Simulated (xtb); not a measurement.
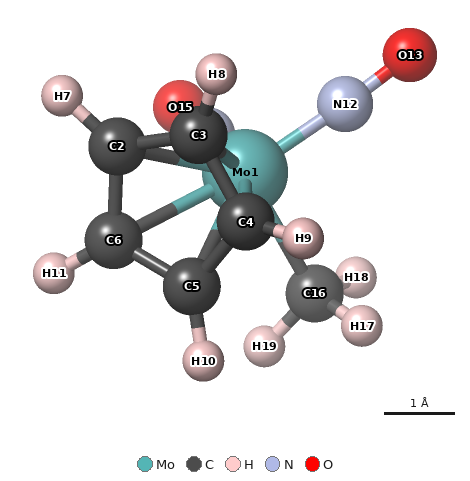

*The structure as given in the input (ball-and-stick view, seen at a tilt; atoms are numbered from 1 in the order of the input). Sticks mark near contacts.*

Bond lengths as drawn: C–C 1.41 to 1.42 Å, C–H 1.08 to 1.09 Å, C–Mo 2.20 to 2.36 Å, Mo–N 1.76 Å and N–O 1.18 Å.

Frequency calculation of C₆H₈MoN₂O₂ (part 1 of 2)

The run: frequency calculation of C₆H₈MoN₂O₂ (MoCp(NO)2Me). Method and program: GFN2-xTB (xtb 6.7.1).

The geometry was optimised with GFN2-xTB.

**What the program printed**
```
* xtb version 6.7.1
   ID    Z sym.   atoms
    1   42 Mo     1
    2    6 C      2-6, 16
    3    1 H      7-11, 17-19
    4    7 N      12, 14
    5    8 O      13, 15

           -------------------------------------------------
          |                Calculation Setup                |
           -------------------------------------------------

          program call               : xtb geom.xyz -I xcontrol -u 0 --hess --gfn 2 -P 1
          coordinate file            : geom.xyz
          omp threads                :                     1

molecular fragmentation (1/2 indicates fragments):
1111111111111112222
# atoms in fragment 1/2:    15     4
 fragment masses (1/2) :      221.07       15.03
CMA distance (Bohr)    :   4.773
constraining FC (au)   :  0.0500

           -------------------------------------------------
          |                 G F N 2 - x T B                 |
           -------------------------------------------------

      * Hamiltonian:
        H0-scaling (s, p, d)           1.850000    2.230000    2.230000
        zeta-weighting                 0.500000
      * Dispersion:
        s8                             2.700000
        a1                             0.520000
        a2                             5.000000
        s9                             5.000000
      * Repulsion:
        kExp                           1.500000    1.000000
        rExp                           1.000000
      * Coulomb:
        alpha                          2.000000
        third order                    shell-resolved
        anisotropic                    true
        a3                             3.000000
        a5                             4.000000
        cn-shift                       1.200000
        cn-exp                         4.000000
        max-rad                        5.000000

          ...................................................
          :                      SETUP                      :
          :.................................................:
          :  # basis functions                  58          :
          :  # atomic orbitals                  57          :
          :  # shells                           31          :
          :  # electrons                        60          :
          :  max. iterations                   250          :
          :  Hamiltonian                  GFN2-xTB          :
          :  restarted?                      false          :
          :  GBSA solvation                  false          :
          :  PC potential                    false          :
          :  electronic temp.          300.0000000     K    :
          :  accuracy                    1.0000000          :
          :  -> integral cutoff          0.2500000E+02      :
          :  -> integral neglect         0.1000000E-07      :
          :  -> SCF convergence          0.1000000E-05 Eh   :
          :  -> wf. convergence          0.1000000E-03 e    :
          :  Broyden damping             0.4000000          :
          :  net charge                          0          :
          :  unpaired electrons                  0          :
          ...................................................

 iter      E             dE          RMSdq      gap      omega  full diag
   1    -31.9788785 -0.319789E+02  0.146E+01    3.80       0.0  T
   2    -30.5163850  0.146249E+01  0.176E+01    0.11       1.0  T
   3    -33.2771938 -0.276081E+01  0.382E+00    1.73       1.0  T
   4    -33.3248048 -0.476110E-01  0.182E+00    1.71       1.0  T
   5    -33.3144982  0.103067E-01  0.191E+00    1.28       1.0  T
   6    -33.3317364 -0.172382E-01  0.950E-01    1.32       1.0  T
   7    -33.3372676 -0.553121E-02  0.388E-01    1.39       1.0  T
   8    -33.3372210  0.465556E-04  0.341E-01    1.37       1.0  T
   9    -33.3380443 -0.823231E-03  0.111E-01    1.38       1.0  T
  10    -33.3381361 -0.918531E-04  0.592E-02    1.39       1.0  T
  11    -33.3381421 -0.601096E-05  0.274E-02    1.39       1.0  T
  12    -33.3381419  0.259642E-06  0.225E-02    1.39       1.0  T
  13    -33.3381429 -0.982747E-06  0.998E-03    1.39       2.3  T
  14    -33.3381431 -0.201933E-06  0.281E-03    1.39       8.2  T
  15    -33.3381431 -0.375023E-07  0.183E-03    1.39      12.5  T
  16    -33.3381431 -0.800276E-08  0.893E-04    1.39      25.7  T
  17    -33.3381431 -0.301890E-08  0.429E-04    1.39      53.5  T

   *** convergence criteria satisfied after 17 iterations ***

         #    Occupation            Energy/Eh            Energy/eV
      -------------------------------------------------------------
         1        2.0000           -0.7616150             -20.7246
       ...           ...                  ...                  ...
        24        2.0000           -0.4606318             -12.5344
        25        2.0000           -0.4200755             -11.4308
        26        2.0000           -0.4181736             -11.3791
        27        2.0000           -0.4005376             -10.8992
        28        2.0000           -0.3992623             -10.8645
        29        2.0000           -0.3763404             -10.2407
        30        2.0000           -0.3747296             -10.1969 (HOMO)
        31                         -0.3234887              -8.8026 (LUMO)
        32                         -0.2639928              -7.1836
        33                         -0.2418748              -6.5817
        34                         -0.2274431              -6.1890
        35                         -0.1760527              -4.7906
       ...                                ...                  ...
        57                          1.2404382              33.7540
      -------------------------------------------------------------
                  HL-Gap            0.0512409 Eh            1.3943 eV
             Fermi-level           -0.3490295 Eh           -9.4976 eV

 SCC (total)                   0 d,  0 h,  0 min,  0.021 sec
 SCC setup                      ...        0 min,  0.000 sec (  0.575%)
 Dispersion                     ...        0 min,  0.000 sec (  0.608%)
 classical contributions        ...        0 min,  0.000 sec (  0.150%)
 integral evaluation            ...        0 min,  0.003 sec ( 13.498%)
 iterations                     ...        0 min,  0.011 sec ( 54.978%)
 molecular gradient             ...        0 min,  0.006 sec ( 29.395%)
 printout                       ...        0 min,  0.000 sec (  0.752%)

         :::::::::::::::::::::::::::::::::::::::::::::::::::::
         ::                     SUMMARY                     ::
         :::::::::::::::::::::::::::::::::::::::::::::::::::::
         :: total energy             -32.946256236932 Eh    ::
         :: gradient norm              0.000180715044 Eh/a0 ::
         :: HOMO-LUMO gap              1.394335043213 eV    ::
         ::.................................................::
         :: SCC energy               -33.337996824978 Eh    ::
         :: -> isotropic ES            0.028051053352 Eh    ::
         :: -> anisotropic ES          0.007621553000 Eh    ::
         :: -> anisotropic XC          0.016825696995 Eh    ::
         :: -> dispersion             -0.018607027779 Eh    ::
         :: repulsion energy           0.391740588046 Eh    ::
         :: add. restraining           0.000000000000 Eh    ::
         :: total charge               0.000000000001 e     ::
         :::::::::::::::::::::::::::::::::::::::::::::::::::::

           -------------------------------------------------
          |                Numerical Hessian                |
           -------------------------------------------------
step length          :   0.00500
SCC accuracy         :   0.30000
Hessian scale factor :   1.00000
frozen atoms in %    :   0.00000    0
RMS gradient         :   0.00018
estimated CPU  time      0.03 min

writing file <hessian>.

 projected vibrational frequencies (cm⁻¹)
eigval :       -0.00    -0.00    -0.00     0.00     0.00     0.00
eigval :       24.78    77.32    78.27   101.35   131.46   172.47
eigval :      180.89   258.65   282.10   299.44   386.85   425.87
eigval :      470.65   482.42   498.68   547.82   553.98   632.48
eigval :      643.26   729.48   737.87   754.98   757.72   771.90
eigval :      787.68   797.35   816.16   828.83  1024.76  1026.58
eigval :     1054.29  1057.09  1164.44  1201.19  1324.33  1368.73
eigval :     1371.48  1410.50  1414.69  1509.09  1516.40  1811.52
eigval :     1843.21  2959.31  2963.91  2995.78  3021.82  3024.29
eigval :     3041.53  3049.34  3051.33
           -------------------------------------------------
          |                Property Printout                |
           -------------------------------------------------

    * Orbital Energies and Occupations

         #    Occupation            Energy/Eh            Energy/eV
      -------------------------------------------------------------
         1        2.0000           -0.7616155             -20.7246
       ...           ...                  ...                  ...
        18        2.0000           -0.5081787             -13.8282
        19        2.0000           -0.4915724             -13.3764
        20        2.0000           -0.4891837             -13.3114
        21        2.0000           -0.4840195             -13.1708
        22        2.0000           -0.4839195             -13.1681
        23        2.0000           -0.4643620             -12.6359
        24        2.0000           -0.4606307             -12.5344
        25        2.0000           -0.4200749             -11.4308
        26        2.0000           -0.4181728             -11.3791
        27        2.0000           -0.4005378             -10.8992
        28        2.0000           -0.3992618             -10.8645
        29        2.0000           -0.3763408             -10.2408
        30        2.0000           -0.3747299             -10.1969 (HOMO)
        31                         -0.3234890              -8.8026 (LUMO)
        32                         -0.2639930              -7.1836
        33                         -0.2418746              -6.5817
        34                         -0.2274433              -6.1890
        35                         -0.1760524              -4.7906
        36                         -0.1753636              -4.7719
        37                         -0.1410259              -3.8375
        38                         -0.0514863              -1.4010
        39                          0.0887190               2.4142
        40                          0.0909188               2.4740
        41                          0.1100369               2.9943
       ...                                ...                  ...
        57                          1.2404383              33.7540
      -------------------------------------------------------------
                  HL-Gap            0.0512409 Eh            1.3943 eV
             Fermi-level           -0.3490298 Eh           -9.4976 eV

     #   Z          covCN         q      C6AA      α(0)
     1  42 Mo       6.772     0.196   384.129    40.311
     2   6 C        3.832    -0.039    21.245     6.558
     3   6 C        3.834    -0.038    21.223     6.554
     4   6 C        3.836    -0.048    21.399     6.581
     5   6 C        3.830    -0.032    21.119     6.539
     6   6 C        3.832    -0.046    21.378     6.578
     7   1 H        0.925     0.061     2.187     2.313
     8   1 H        0.925     0.061     2.183     2.311
     9   1 H        0.925     0.061     2.183     2.311
    10   1 H        0.925     0.064     2.149     2.292
    11   1 H        0.925     0.061     2.183     2.311
    12   7 N        1.781     0.062    20.791     6.753
    13   8 O        0.948    -0.184    17.766     5.653
    14   7 N        1.781     0.062    20.793     6.753
    15   8 O        0.948    -0.184    17.766     5.653
    16   6 C        3.666    -0.187    24.472     7.094
    17   1 H        0.924     0.039     2.459     2.452
    18   1 H        0.925     0.048     2.340     2.392
    19   1 H        0.924     0.039     2.457     2.451

 Mol. C6AA /au·bohr⁶  :       5876.880977
 Mol. C8AA /au·bohr⁸  :     229852.485910
 Mol. α(0) /au        :        123.860509

Wiberg/Mayer (AO) data.
largest (>0.10) Wiberg bond orders for each atom

 ---------------------------------------------------------------------------
     #   Z sym  total        # sym  WBO       # sym  WBO       # sym  WBO
 ---------------------------------------------------------------------------
     1  42 Mo   7.188 --    12 N    1.648    14 N    1.647    16 C    0.976
                            15 O    0.499    13 O    0.499     3 C    0.327
                             4 C    0.324     2 C    0.324     6 C    0.323
                             5 C    0.307
     2   6 C    3.987 --     3 C    1.303     6 C    1.265     7 H    0.932
                             1 Mo   0.324
     3   6 C    3.987 --     2 C    1.303     4 C    1.269     8 H    0.931
                             1 Mo   0.327
     4   6 C    3.984 --     5 C    1.293     3 C    1.269     9 H    0.926
                             1 Mo   0.324
     5   6 C    3.987 --     6 C    1.303     4 C    1.293    10 H    0.932
                             1 Mo   0.307
     6   6 C    3.985 --     5 C    1.303     2 C    1.265    11 H    0.926
                             1 Mo   0.323
     7   1 H    0.996 --     2 C    0.932
     8   1 H    0.996 --     3 C    0.931
     9   1 H    0.995 --     4 C    0.926
    10   1 H    0.996 --     5 C    0.932
    11   1 H    0.995 --     6 C    0.926
    12   7 N    3.559 --     1 Mo   1.648    13 O    1.630
    13   8 O    2.344 --    12 N    1.630     1 Mo   0.499
    14   7 N    3.559 --     1 Mo   1.647    15 O    1.630
    15   8 O    2.344 --    14 N    1.630     1 Mo   0.499
    16   6 C    3.958 --     1 Mo   0.976    18 H    0.954    17 H    0.945
                            19 H    0.945
    17   1 H    0.998 --    16 C    0.945
    18   1 H    0.997 --    16 C    0.954
    19   1 H    0.998 --    16 C    0.945
 ---------------------------------------------------------------------------

Topologies differ in total number of bonds
Writing topology from bond orders to xtbtopo.mol
```

Time and hardware: the xtb run behind this (19 atoms in its input) needed 1.7 s of wall time on one thread of Intel Xeon at 2.7 GHz. The command was `xtb geom.xyz -I xcontrol -u 0 --hess --gfn 2 -P 1 > run.log`. The host was shared with other jobs.
